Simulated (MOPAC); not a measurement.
## InNH$_{2}$F$_{2}$: frequency calculation (part 1 of 2)

InNH$_{2}$F$_{2}$, SMILES [NH2][In]([F])[F], computed with PM6-D3H4, closed shell, dispersion D3H4 (MOPAC 23.2.5).

The geometry was optimised with PM6-D3H4.

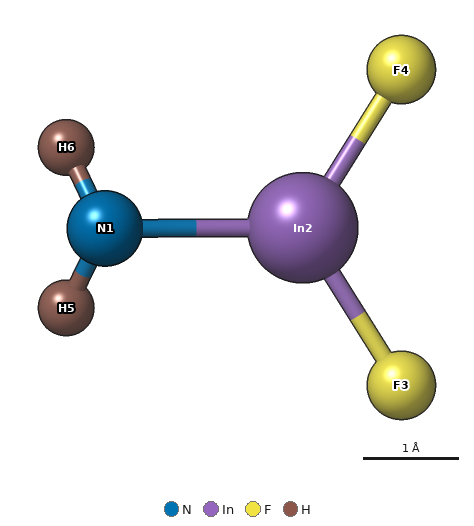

The structure (ball-and-stick view, seen on its broad side; atoms are numbered from 1 in the order of the input). Sticks mark near contacts.

Input (calc.mop)
```
THERMO(298,398,100) FORCE PM6-D3H4 THREADS=1 AUX(PRECISION=6)
PM6-D3H4 frequencies

N     -0.286423 +1     1.235559 +1    -0.302462 +1
In     0.303295 +1    -0.766894 +1     0.001990 +1
F      1.902326 +1    -1.240028 +1     1.040045 +1
F     -0.669580 +1    -2.276209 +1    -0.794149 +1
H      0.015587 +1     1.802051 +1     0.484718 +1
H     -1.290922 +1     1.275493 +1    -0.447921 +1
```

Machine: 1 thread of Arm Neoverse V2, 24 GiB of memory available, shared host.

Launch command:
```bash
mopac calc.mop
```

Output
```
MOPAC v23.2.5
PM6-D3H4 CALCULATION RESULTS

 *  PM6-D3H4   - CORRECT DISPERSION AND HYDROGEN BOND TERMS USING THE D3H4 METHOD
 *  FORCE      - FORCE CALCULATION SPECIFIED
 *  THREADS=1  - MULTI-THREADING NOT USED
 *  AUX        - OUTPUT AUXILIARY INFORMATION
 *  THERMO     - THERMODYNAMIC QUANTITIES TO BE CALCULATED
THERMO(298,398,100) FORCE PM6-D3H4 THREADS=1 AUX(PRECISION=6)
 PM6-D3H4 frequencies

   ATOM   CHEMICAL          X               Y               Z
  NUMBER   SYMBOL      (ANGSTROMS)     (ANGSTROMS)     (ANGSTROMS)

     1       N         -0.28642300  *   1.23555900  *  -0.30246200  *
     2      In          0.30329500  *  -0.76689400  *   0.00199000  *
     3       F          1.90232600  *  -1.24002800  *   1.04004500  *
     4       F         -0.66958000  *  -2.27620900  *  -0.79414900  *
     5       H          0.01558700  *   1.80205100  *   0.48471800  *
     6       H         -1.29092200  *   1.27549300  *  -0.44792100  *

          CARTESIAN COORDINATES

    NO.       ATOM           X           Y           Z

     1         N         -0.2864      1.2356     -0.3025
     2        In          0.3033     -0.7669      0.0020
     3         F          1.9023     -1.2400      1.0400
     4         F         -0.6696     -2.2762     -0.7941
     5         H          0.0156      1.8021      0.4847
     6         H         -1.2909      1.2755     -0.4479

           Empirical Formula: H2 N In F2  =     6 atoms

      MOLECULAR POINT GROUP   :   Cs

      RHF CALCULATION, NO. OF DOUBLY OCCUPIED LEVELS = 12

          HEAT OF FORMATION =    -105.113895 KCALS/MOLE

          CARTESIAN COORDINATE DERIVATIVES

   NUMBER  ATOM         X            Y            Z

     1       N      0.001782    -0.002210     0.001121
     2      In     -0.005946     0.007491    -0.005259
     3       F      0.000944    -0.006984     0.001089
     4       F      0.004026     0.000687     0.002220
     5       H      0.000006     0.003653     0.001842
     6       H     -0.000813    -0.002637    -0.001014

 DIPOLE           X         Y         Z       TOTAL
 POINT-CHG.    -2.848    -0.025     1.122     3.061
 HYBRID         0.475    -0.017     0.757     0.894
 SUM           -2.373    -0.042     1.878     3.027

          GRADIENT NORM =   0.01504

          MOLECULAR WEIGHT =  168.84

          ROTATIONAL CONSTANTS IN CM(-1)

          A =    0.15788471   B =    0.14497011   C =    0.07580866

           PRINCIPAL MOMENTS OF INERTIA IN UNITS OF 10**(-40)*GRAM-CM**2

          A =      177.2987   B =      193.0933   C =      369.2553

          ORIENTATION OF MOLECULE IN FORCE CALCULATION

    NO.       ATOM         X         Y         Z

     1          N      -2.1407   -0.0001    0.0028
     2         In      -0.0311   -0.0001    0.0028
     3          F       1.0148    1.6626    0.0028
     4          F       1.0147   -1.6612   -0.0701
     5          H      -2.4804    0.8344    0.4720
     6          H      -2.4804   -0.8546    0.4342

    FIRST DERIVATIVES WILL BE USED IN THE CALCULATION OF SECOND DERIVATIVES

          ESTIMATED TIME TO COMPLETE CALCULATION =        0.00 SECONDS

    FOR POINT-GROUP Cs   THERE ARE   2 UNIQUE SYMMETRY FUNCTIONS.

 STEP:   1 TIME =     0.00 SECS, INTEGRAL =      0.00 TIME LEFT: 172800.00
 STEP:   2 TIME =     0.00 SECS, INTEGRAL =      0.00 TIME LEFT: 172800.00
 STEP:   3 TIME =     0.00 SECS, INTEGRAL =      0.00 TIME LEFT: 172800.00
 STEP:   4 TIME =     0.00 SECS, INTEGRAL =      0.00 TIME LEFT: 172800.00
 STEP:   5 TIME =     0.00 SECS, INTEGRAL =      0.00 TIME LEFT: 172800.00
 STEP:   6 TIME =     0.01 SECS, INTEGRAL =      0.01 TIME LEFT: 172799.99
 STEP:   7 TIME =     0.00 SECS, INTEGRAL =      0.01 TIME LEFT: 172799.99
 STEP:   8 TIME =     0.00 SECS, INTEGRAL =      0.01 TIME LEFT: 172799.99
 STEP:   9 TIME =     0.00 SECS, INTEGRAL =      0.01 TIME LEFT: 172799.99
 STEP:  10                       INTEGRAL =      0.01 TIME LEFT: 172799.99
 STEP:  11                       INTEGRAL =      0.01 TIME LEFT: 172799.99
 STEP:  12                       INTEGRAL =      0.01 TIME LEFT: 172799.99
 STEP:  13 TIME =     0.01 SECS, INTEGRAL =      0.02 TIME LEFT: 172799.98
 STEP:  14 TIME =     0.00 SECS, INTEGRAL =      0.02 TIME LEFT: 172799.98
 STEP:  15 TIME =     0.01 SECS, INTEGRAL =      0.02 TIME LEFT: 172799.98
 STEP:  16                       INTEGRAL =      0.02 TIME LEFT: 172799.98
 STEP:  17                       INTEGRAL =      0.02 TIME LEFT: 172799.98
 STEP:  18                       INTEGRAL =      0.02 TIME LEFT: 172799.98

(To convert to Hartree/Bohr^2, multiply by (10^(-21) x N x a0^2)/(4.184 x 627.51) =  0.0642)

           FORCE MATRIX IN MILLIDYNES/ANGSTROM

                  N  1      In  2       F  3       F  4       H  5       H  6
 ------------------------------------------------------------------------------
     N    1   8.674756
    In    2   3.309329  10.343762
     F    3   0.102552   4.945060   4.952679
     F    4   0.103380   4.944607   0.081095   4.952679
     H    5   4.072172   0.494029   0.018177   0.027822   4.575417
     H    6   4.072078   0.494347   0.027460   0.018712   0.801538   4.575417

          HEAT OF FORMATION =    -105.113895 KCALS/MOLE

          ZERO POINT ENERGY      16.797 KCAL/MOL

           NORMAL COORDINATE ANALYSIS (Total motion = 1 Angstrom)

   Root No.       1         2         3         4         5         6         7         8

                 1 A"      1 A'      2 A'      2 A"      3 A'      4 A'      3 A"      5 A'

                 116.6     137.7     141.1     168.0     639.2     712.6     738.0     851.7

   x  N    1   -0.0000   -0.0858    0.0004    0.0000    0.2973    0.1542    0.0000    0.0256
   y  N    1    0.1262   -0.0006    0.0036   -0.0787   -0.0007   -0.0007   -0.0082    0.0014
   z  N    1    0.0028    0.0284   -0.1630   -0.0017    0.0336    0.0357   -0.0002   -0.0626
   x In    2    0.0000   -0.0751   -0.0030   -0.0000   -0.0184   -0.0530    0.0000   -0.0103
   y In    2   -0.0261    0.0002   -0.0016    0.0091    0.0000   -0.0000   -0.0936   -0.0001
   z In    2   -0.0006   -0.0103    0.0735    0.0002   -0.0017   -0.0002   -0.0021    0.0030
   x  F    3   -0.0709    0.2616    0.0125    0.0250   -0.0588    0.1055    0.1779    0.0037
   y  F    3    0.0178   -0.2134   -0.0114   -0.0054   -0.0986    0.1625    0.2846    0.0075
   z  F    3    0.0095    0.0129   -0.1508    0.0128    0.0015    0.0013   -0.0003   -0.0016
   x  F    4    0.0709    0.2615    0.0125   -0.0250   -0.0588    0.1055   -0.1780    0.0037
   y  F    4    0.0182    0.2127    0.0180   -0.0049    0.0985   -0.1624    0.2842   -0.0075
   z  F    4   -0.0087    0.0223   -0.1501   -0.0130    0.0059   -0.0058    0.0127   -0.0020
   x  H    5    0.0766   -0.0562   -0.0698   -0.0381    0.0929   -0.0430    0.1079    0.3380
   y  H    5    0.2747   -0.0016    0.0052    0.1323    0.0307    0.0286    0.0254   -0.0348
   z  H    5   -0.2031    0.0556   -0.2190   -0.4047   -0.2041   -0.1939    0.0241    0.2985
   x  H    6   -0.0768   -0.0562   -0.0698    0.0381    0.0929   -0.0430   -0.1080    0.3379
   y  H    6    0.2654   -0.0009    0.0044    0.1145   -0.0217   -0.0201    0.0264    0.0218
   z  H    6    0.2150    0.0556   -0.2190    0.4101   -0.2053   -0.1949   -0.0230    0.2997

   Root No.       9        10        11        12

                 4 A"      6 A'      5 A"      7 A'

                 970.4    1612.4    2774.9    2887.2

   x  N    1   -0.0000   -0.0465    0.0000   -0.0202
   y  N    1    0.0492   -0.0007   -0.0551   -0.0005
   z  N    1    0.0011    0.0331   -0.0012    0.0229
   x In    2    0.0000    0.0002    0.0000   -0.0002
   y In    2   -0.0055   -0.0000   -0.0001   -0.0000
   z In    2   -0.0001    0.0006   -0.0000    0.0001
   x  F    3    0.0009   -0.0002    0.0000    0.0001
   y  F    3    0.0044    0.0000   -0.0000    0.0000
   z  F    3    0.0001   -0.0002   -0.0000   -0.0000
   x  F    4   -0.0009   -0.0002   -0.0000    0.0001
   y  F    4    0.0044   -0.0000   -0.0000   -0.0000
   z  F    4    0.0001   -0.0002    0.0000   -0.0000
   x  H    5   -0.4491    0.3155   -0.1715    0.1494
   y  H    5   -0.1133    0.2412    0.3835   -0.4269
   z  H    5   -0.0683   -0.2531    0.2160   -0.1740
   x  H    6    0.4491    0.3156    0.1713    0.1492
   y  H    6   -0.1160   -0.2297    0.3926    0.4341
   z  H    6    0.0633   -0.2634   -0.1990   -0.1551

           MASS-WEIGHTED COORDINATE ANALYSIS (NORMAL COORDINATES)

   Root No.       1         2         3         4         5         6         7         8

                 1 A"      1 A'      2 A'      2 A"      3 A'      4 A'      3 A"      5 A'

                 116.6     137.7     141.1     168.0     639.2     712.6     738.0     851.7

   x  N    1   -0.0001   -0.1419    0.0011    0.0001    0.8078    0.3907    0.0000    0.1366
   y  N    1    0.5436   -0.0011    0.0095   -0.4185   -0.0019   -0.0018   -0.0134    0.0073
   z  N    1    0.0119    0.0469   -0.4341   -0.0092    0.0912    0.0905   -0.0003   -0.3339
   x In    2    0.0001   -0.3555   -0.0227   -0.0000   -0.1435   -0.3844    0.0001   -0.1572
   y In    2   -0.3218    0.0010   -0.0123    0.1390    0.0003   -0.0000   -0.4350   -0.0010
   z In    2   -0.0071   -0.0486    0.5605    0.0031   -0.0134   -0.0014   -0.0096    0.0455
   x  F    3   -0.3557    0.5037    0.0389    0.1547   -0.1860    0.3114    0.3363    0.0232
   y  F    3    0.0893   -0.4109   -0.0354   -0.0335   -0.3120    0.4797    0.5382    0.0469
   z  F    3    0.0477    0.0249   -0.4676    0.0790    0.0049    0.0038   -0.0005   -0.0101
   x  F    4    0.3557    0.5035    0.0389   -0.1547   -0.1860    0.3115   -0.3366    0.0232
   y  F    4    0.0914    0.4097    0.0559   -0.0300    0.3116   -0.4793    0.5375   -0.0463
   z  F    4   -0.0438    0.0429   -0.4655   -0.0804    0.0186   -0.0172    0.0241   -0.0122
   x  H    5    0.0885   -0.0249   -0.0498   -0.0544    0.0677   -0.0292    0.0470    0.4835
   y  H    5    0.3173   -0.0007    0.0037    0.1887    0.0223    0.0195    0.0111   -0.0498
   z  H    5   -0.2346    0.0247   -0.1564   -0.5770   -0.1488   -0.1318    0.0105    0.4271
   x  H    6   -0.0887   -0.0249   -0.0498    0.0543    0.0677   -0.0292   -0.0470    0.4835
   y  H    6    0.3067   -0.0004    0.0031    0.1632   -0.0158   -0.0136    0.0115    0.0312
   z  H    6    0.2483    0.0247   -0.1564    0.5847   -0.1496   -0.1325   -0.0100    0.4289

   Root No.       9        10        11        12

                 4 A"      6 A'      5 A"      7 A'

                 970.4    1612.4    2774.9    2887.2

   x  N    1   -0.0001   -0.2478    0.0001   -0.1082
   y  N    1    0.2657   -0.0039   -0.2939   -0.0027
   z  N    1    0.0059    0.1766   -0.0064    0.1228
   x In    2    0.0000    0.0028    0.0000   -0.0028
   y In    2   -0.0844   -0.0002   -0.0012   -0.0000
   z In    2   -0.0019    0.0087   -0.0000    0.0016
   x  F    3    0.0054   -0.0010    0.0003    0.0004
   y  F    3    0.0280    0.0001   -0.0002    0.0003
   z  F    3    0.0008   -0.0015   -0.0001   -0.0002
   x  F    4   -0.0054   -0.0010   -0.0003    0.0004
   y  F    4    0.0280   -0.0001   -0.0002   -0.0003
   z  F    4    0.0004   -0.0015    0.0001   -0.0001
   x  H    5   -0.6508    0.4513   -0.2453    0.2151
   y  H    5   -0.1641    0.3449    0.5487   -0.6145
   z  H    5   -0.0990   -0.3620    0.3091   -0.2505
   x  H    6    0.6509    0.4514    0.2451    0.2148
   y  H    6   -0.1680   -0.3285    0.5618    0.6250
   z  H    6    0.0917   -0.3768   -0.2847   -0.2232

          DESCRIPTION OF VIBRATIONS
```

Cost: the MOPAC run behind this (6 atoms in its input) needed 0.08 s of wall time on one thread of Arm Neoverse V2. The machine was shared, so the time is rough.
